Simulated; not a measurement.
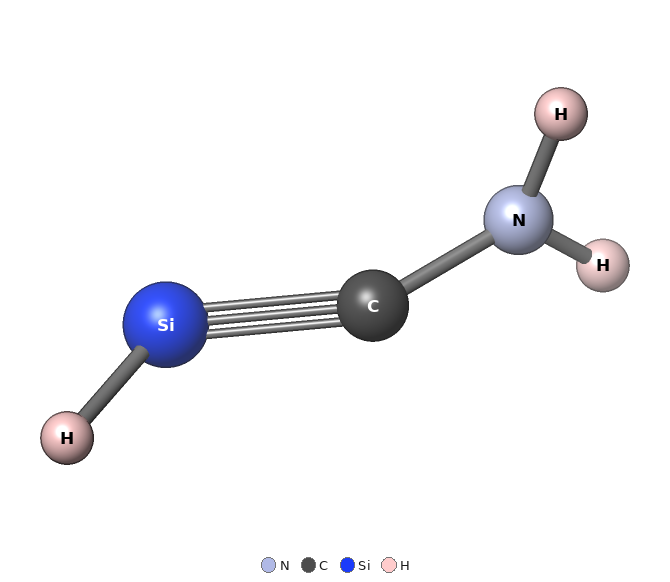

Simulated data, not a measurement (program: the program).

Orthographic view. Atoms fade into the background with distance from the viewer. Geometry: atoms displaced at random (about 0.03 Å) from a stationary point of GFN2-xTB.

> Give the standard InChI.

InChI=1S/CH3NSi/c2-1-3/h3H,2H2

The CCSD(T)/def2-TZVPP run behind this (6 atoms in its input) needed 32 s of wall time on 4 threads (processor not recorded). The program was a development build.
